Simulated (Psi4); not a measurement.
## Run report: H2O2, single-point calculation

H2O2, computed with MP2-F12/aug-cc-pVDZ, RHF (Psi4 1.11).

The geometry comes from this level: PBE0-D4/def2-TZVP.

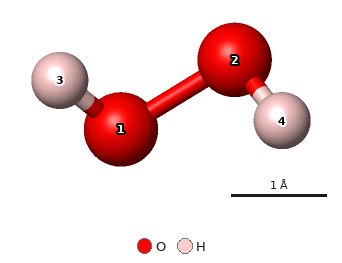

*The structure as given in the input (ball-and-stick view, seen on its broad side; atoms are numbered from 1 in the order of the input).*

Bond lengths as drawn: H–O 0.96 Å and O–O 1.43 Å.

The input (run.py):
```python
import psi4

psi4.set_memory(1600000000)
psi4.set_num_threads(1)
psi4.core.set_output_file('run.log', False)

mol = psi4.geometry("""
O     -0.91991868    -1.09811985     0.05782562
O      0.09127377     1.37647651     0.39098434
H      0.35224495    -2.11082408     0.88325799
H      0.47639996     1.83265640    -1.33206795
units au
symmetry c1
""")

psi4.set_options({
    'basis': 'aug-cc-pVDZ',
    'reference': 'rhf',
    'puream': True,
    'scf_type': 'df',
    'num_frozen_docc': 2,
    'd_convergence': 1e-08,
    'e_convergence': 1e-08,
})

e_tot, wfn = psi4.energy('mp2-f12', return_wfn=True)
print('E =', round(e_tot, 9))
```

Run on 1 thread of AMD EPYC (Zen 3), 24 GiB of memory available, shared host.

Launch command:
```bash
python run.py
```

The program's output:
```
=> Loading Basis Set <=

    Name: AUG-CC-PVDZ
    Role: ORBITAL
    Keyword: BASIS

         ---------------------------------------------------------
                                   SCF
                              RHF Reference
                        1 Threads,   1525 MiB Core
         ---------------------------------------------------------

  ==> Geometry <==

    Molecular point group: c1
    Full point group: C1

    Geometry (in Bohr), charge = 0, multiplicity = 1:

       Center              X                  Y                   Z               Mass
    ------------   -----------------  -----------------  -----------------  -----------------
         O           -0.554713549633    -1.220804392164    -0.139976475896    15.994914619570
         O            0.456478900367     1.253791967836     0.193182244104    15.994914619570
         H            0.717450080367    -2.233508622164     0.685455894104     1.007825032230
         H            0.841605090367     1.709971857836    -1.529870045896     1.007825032230

  Running in c1 symmetry.

  Rotational constants: A =     10.20079  B =      0.91052  C =      0.88068 [cm^-1]
  Rotational constants: A = 305812.07724  B =  27296.64643  C =  26402.17796 [MHz]
  Nuclear repulsion =   37.283118750301384

  Charge       = 0
  Multiplicity = 1
  Electrons    = 18
  Nalpha       = 9
  Nbeta        = 9

  ==> Algorithm <==

  SCF Algorithm Type is DF.
  DIIS enabled.
  MOM disabled.
  Fractional occupation disabled.
  Guess Type is SAD.
  Energy threshold   = 1.00e-08
  Density threshold  = 1.00e-08
  Integral threshold = 1.00e-12

  ==> Primary Basis <==

  Basis Set: AUG-CC-PVDZ
    Blend: AUG-CC-PVDZ
    Number of shells: 28
    Number of basis functions: 64
    Number of Cartesian functions: 68
    Spherical Harmonics?: true
    Max angular momentum: 2

   => Loading Basis Set <=

    Name: (AUG-CC-PVDZ AUX)
    Role: RIFIT
    Keyword: DF_BASIS_F12

  ==> Integral Setup <==

  DFHelper Memory: AOs need 0.007 GiB; user supplied 1.118 GiB.
  SCF_SUBTYPE=INCORE selected. In-core MEM_DF algorithm will be used.
  Using in-core AOs.

  ==> MemDFJK: Density-Fitted J/K Matrices <==

    J tasked:                   Yes
    K tasked:                   Yes
    wK tasked:                   No
    Memory [MiB]:              1144
    Algorithm:                 Core
    Schwarz Cutoff:           1E-12
    Mask sparsity (%):       0.0000
    Fitting Condition:        1E-10

   => Auxiliary Basis Set <=

  Basis Set: (AUG-CC-PVDZ AUX)
    Blend: AUG-CC-PVDZ-RI
    Number of shells: 62
    Number of basis functions: 190
    Number of Cartesian functions: 222
    Spherical Harmonics?: true
    Max angular momentum: 3

  Minimum eigenvalue in the overlap matrix is 1.1208349372E-03.
  Reciprocal condition number of the overlap matrix is 1.7031169635E-04.
    Using symmetric orthogonalization.

  ==> Pre-Iterations <==

  SCF Guess: Superposition of Atomic Densities via on-the-fly atomic UHF (no occupation information).

   -------------------------
    Irrep   Nso     Nmo
   -------------------------
     A         64      64
   -------------------------
    Total      64      64
   -------------------------

  ==> Iterations <==

                           Total Energy        Delta E     RMS |[F,P]|

   @DF-RHF iter SAD:  -150.01032585883647   -1.50010e+02   0.00000e+00
   @DF-RHF iter   1:  -150.75541111636636   -7.45085e-01   5.06187e-03 ADIIS/DIIS
   @DF-RHF iter   2:  -150.79912622038208   -4.37151e-02   1.94707e-03 ADIIS/DIIS
   @DF-RHF iter   3:  -150.80473382844448   -5.60761e-03   4.54567e-04 ADIIS/DIIS
   @DF-RHF iter   4:  -150.80523578142655   -5.01953e-04   1.14138e-04 ADIIS/DIIS
   @DF-RHF iter   5:  -150.80528146264371   -4.56812e-05   2.31242e-05 DIIS
   @DF-RHF iter   6:  -150.80528471974864   -3.25710e-06   6.81127e-06 DIIS
   @DF-RHF iter   7:  -150.80528512113943   -4.01391e-07   2.81752e-06 DIIS
   @DF-RHF iter   8:  -150.80528520619416   -8.50547e-08   9.06787e-07 DIIS
   @DF-RHF iter   9:  -150.80528521485334   -8.65919e-09   1.93154e-07 DIIS
   @DF-RHF iter  10:  -150.80528521515777   -3.04425e-10   2.51096e-08 DIIS
   @DF-RHF iter  11:  -150.80528521516197   -4.20641e-12   5.19226e-09 DIIS
  Energy and wave function converged.

  ==> Post-Iterations <==

    Orbital Energies [Eh]
    ---------------------

    Doubly Occupied:

       1A    -20.641062     2A    -20.640756     3A     -1.492578
       4A     -1.215770     5A     -0.723122     6A     -0.715980
       7A     -0.618460     8A     -0.517134     9A     -0.483038

    Virtual:

      10A      0.039280    11A      0.049797    12A      0.135854
      13A      0.168528    14A      0.200951    15A      0.213187
      16A      0.231925    17A      0.234395    18A      0.242646
      19A      0.285928    20A      0.324292    21A      0.353608
      22A      0.422295    23A      0.426704    24A      0.453739
      25A      0.484389    26A      0.501910    27A      0.632708
      28A      0.652993    29A      0.844485    30A      0.889364
      31A      1.056545    32A      1.066292    33A      1.071798
      34A      1.148638    35A      1.178220    36A      1.246355
      37A      1.287606    38A      1.316059    39A      1.431881
      40A      1.451541    41A      1.521604    42A      1.538564
      43A      1.693239    44A      1.775900    45A      2.057023
      46A      2.079272    47A      2.144221    48A      2.206193
      49A      2.297466    50A      2.431786    51A      2.554038
      52A      2.716591    53A      2.857443    54A      3.367337
      55A      3.510397    56A      3.541648    57A      3.651117
      58A      3.663894    59A      3.670668    60A      3.802749
      61A      3.806981    62A      4.089608    63A      4.128441
      64A      4.344842

    Final Occupation by Irrep:
              A
    DOCC [     9 ]
    NA   [     9 ]
    NB   [     9 ]

  @DF-RHF Final Energy:  -150.80528521516197

   => Energetics <=

    Nuclear Repulsion Energy =             37.2831187503013837
    One-Electron Energy =                -282.0810086096382747
    Two-Electron Energy =                  93.9926046441749321
    Total Energy =                       -150.8052852151619732

Computation Completed

Properties will be evaluated at   0.000000,   0.000000,   0.000000 [a0]

Properties computed using the SCF density matrix

 Multipole Moments:

 ------------------------------------------------------------------------------------
     Multipole            Electronic (a.u.)      Nuclear  (a.u.)        Total (a.u.)
 ------------------------------------------------------------------------------------

 L = 1.  Multiply by 2.5417464519 to convert [e a0] to [Debye]
 Dipole X            :         -0.1520438            0.7731780            0.6211342
 Dipole Y            :          0.0510764           -0.2596362           -0.2085598
 Dipole Z            :          0.0823626           -0.4187680           -0.3364054
 Magnitude           :                                                    0.7365280

 ------------------------------------------------------------------------------------

	total time  =          0 seconds =       0.00 minutes

  //>>>>>>>>>>>>>>>>>>>>>>>>>>>>>>>>>>>//
  //               DFMP2               //
  //<<<<<<<<<<<<<<<<<<<<<<<<<<<<<<<<<<<//

   => Loading Basis Set <=

    Name: (AUG-CC-PVDZ AUX)
    Role: RIFIT
    Keyword: DF_BASIS_F12

	 --------------------------------------------------------
	                          DF-MP2
	      2nd-Order Density-Fitted Moller-Plesset Theory
	              RMP2 Wavefunction,   1 Threads

	 --------------------------------------------------------

   => Auxiliary Basis Set <=

  Basis Set: (AUG-CC-PVDZ AUX)
    Blend: AUG-CC-PVDZ-RI
    Number of shells: 62
    Number of basis functions: 190
    Number of Cartesian functions: 222
    Spherical Harmonics?: true
    Max angular momentum: 3

	 --------------------------------------------------------
	                 NBF =    64, NAUX =   190
	 --------------------------------------------------------
	   CLASS    FOCC     OCC    AOCC    AVIR     VIR    FVIR
	   PAIRS       2       9       7      55      55       0
	 --------------------------------------------------------

	-----------------------------------------------------------
	 ==================> DF-MP2 Energies <====================
	-----------------------------------------------------------
	 Reference Energy          =    -150.8052852151619732 [Eh]
	 Singles Energy            =      -0.0000000000000000 [Eh]
	 Same-Spin Energy          =      -0.1072924920937875 [Eh]
	 Opposite-Spin Energy      =      -0.3065136373268729 [Eh]
	 Correlation Energy        =      -0.4138061294206604 [Eh]
	 Total Energy              =    -151.2190913445826368 [Eh]
	-----------------------------------------------------------
	 ================> DF-SCS-MP2 Energies <==================
	-----------------------------------------------------------
	 SCS Same-Spin Scale       =       0.3333333333333333 [-]
	 SCS Opposite-Spin Scale   =       1.2000000000000000 [-]
	 SCS Same-Spin Energy      =      -0.0357641640312625 [Eh]
	 SCS Opposite-Spin Energy  =      -0.3678163647922475 [Eh]
	 SCS Correlation Energy    =      -0.4035805288235100 [Eh]
	 SCS Total Energy          =    -151.2088657439854842 [Eh]
	-----------------------------------------------------------

	total time  =          0 seconds =       0.00 minutes

  //>>>>>>>>>>>>>>>>>>>>>>>>>>>>>>>>>>>//
  //              MP2-F12              //
  //<<<<<<<<<<<<<<<<<<<<<<<<<<<<<<<<<<<//

 -----------------------------------------------------------
                      DF-MP2-F12/3C(FIX)
             Density-Fitted Explicitly Correlated
               2nd Order Moeller-Plesset Theory
                RMP2 Wavefunction,  1 Threads

 -----------------------------------------------------------

 Using DF INCORE algorithm

 ===> Forming the OBS and CABS <===

  Orbital Basis Set (OBS)
  Basis Set: AUG-CC-PVDZ
    Blend: AUG-CC-PVDZ
    Number of shells: 28
    Number of basis functions: 64
    Number of Cartesian functions: 68
    Spherical Harmonics?: true
    Max angular momentum: 2

  Complementary Auxiliary Basis Set (CABS)
    Orthogonalizing basis for space RIBS.
    0 linear dependencies will be 'removed'.
    Projecting out 'ALL' from 'RIBS' to obtain space 'CABS'
    0 linear dependencies will be 'removed'.
        Orbital space before projecting out:    (n = 1): 246
        Orbital space after projecting out:     (n = 1): 182

  Basis Set: CABS
    Blend: AUG-CC-PVDZ + AUG-CC-PVDZ-OPTRI
    Number of shells: 78
    Number of basis functions: 246
    Number of Cartesian functions: 292
    Spherical Harmonics?: true
    Max angular momentum: 4

  Auxiliary Basis Set
  Basis Set: (AUG-CC-PVDZ AUX)
    Blend: AUG-CC-PVDZ-RI
    Number of shells: 62
    Number of basis functions: 190
    Number of Cartesian functions: 222
    Spherical Harmonics?: true
    Max angular momentum: 3

  Frozen Core Orbitals:   2

  ----------------------------------------
      NOCC   NOBS   NCABS    NRI   NAUX
  ----------------------------------------
         9     64     182    246    190
  ----------------------------------------

 ===> Forming the Integrals <===
 No screening will be used to compute integrals
   Fock Matrix
   One-Electron Integrals
     Forming J
     Forming K

 ===> Forming the F12 Intermediate Tensors <===
   [J_AB]^(-1)
   V Intermediate
   X Intermediate
   C Intermediate
   B Intermediate

 ===> Computing F12/3C(FIX) Energy Correction <===

  i   j  |     E_F12(Singlet)     E_F12(Triplet)            E_F12
 ----------------------------------------------------------------------
  3   3  |    -0.002576352731     0.000000000000      -0.002576352731
  3   4  |    -0.003157977935    -0.000390240149      -0.003548218084
  3   5  |    -0.004762839157    -0.001256813599      -0.006019652756
  3   6  |    -0.003770791466    -0.001275865642      -0.005046657107
  3   7  |    -0.005081067945    -0.001419884257      -0.006500952202
  3   8  |    -0.003887832813    -0.001592261125      -0.005480093938
  3   9  |    -0.003931874055    -0.001774563820      -0.005706437876
  4   4  |    -0.002517661571     0.000000000000      -0.002517661571
  4   5  |    -0.004325087663    -0.001178268519      -0.005503356182
  4   6  |    -0.003588912915    -0.001171085611      -0.004759998526
  4   7  |    -0.004312373392    -0.001563753122      -0.005876126514
  4   8  |    -0.004403321920    -0.001494465283      -0.005897787203
  4   9  |    -0.004590023184    -0.001620248385      -0.006210271569
  5   5  |    -0.003377219213     0.000000000000      -0.003377219213
  5   6  |    -0.003166172659    -0.001562487122      -0.004728659781
  5   7  |    -0.002537351537    -0.002229772390      -0.004767123927
  5   8  |    -0.002507704398    -0.002170771999      -0.004678476396
  5   9  |    -0.003948344130    -0.001700080223      -0.005648424353
  6   6  |    -0.003191355086     0.000000000000      -0.003191355086
  6   7  |    -0.002746726557    -0.002102258243      -0.004848984800
  6   8  |    -0.005701057328    -0.000864531199      -0.006565588527
  6   9  |    -0.002653238303    -0.002185463246      -0.004838701549
  7   7  |    -0.004066930370     0.000000000000      -0.004066930370
  7   8  |    -0.002774952445    -0.002544476989      -0.005319429433
  7   9  |    -0.005148451210    -0.001702567427      -0.006851018637
  8   8  |    -0.004042347946     0.000000000000      -0.004042347946
  8   9  |    -0.003962650486    -0.002176853425      -0.006139503911
  9   9  |    -0.004185326247     0.000000000000      -0.004185326247

 ===> DF-MP2-F12/3C(FIX) Energies <===

     RHF Reference Energy:              -150.805285215162
     CABS Singles Correction:            -0.015724286489
     CABS-corrected Reference Energy:   -150.821009501651
     MP2 Correlation Energy:             -0.413806129421
     F12/3C(FIX) Correction Energy:      -0.138892656436
     MP2-F12/3C(FIX) Correlation Energy: -0.552698785857
  Total DF-MP2-F12/3C(FIX) Energy:      -151.373708287508

	total time  =          5 seconds =       0.08 minutes
```

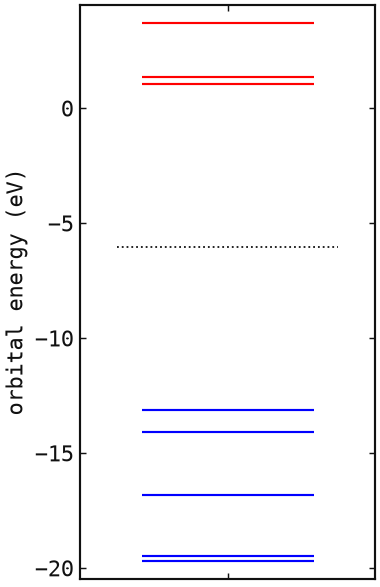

*Orbital energies near the frontier (SCF reference); the dotted line parts filled from empty levels, and levels within 0.02 eV of each other stand side by side.*

Highest filled −13.14 eV, lowest empty 1.07 eV, 14.21 eV apart.

Summary:

- outcome: converged
- total energy: −151.373708 hartree
- SCF energy: −150.805285 hartree
- MP2 energy: −151.219091 hartree
- correlation energy: −0.552699 hartree
- basis functions: 64
- HOMO of the SCF reference: −13.14 eV
- LUMO of the SCF reference: 1.07 eV
- wall time: 6.9 s
- peak memory: 0.6 GiB
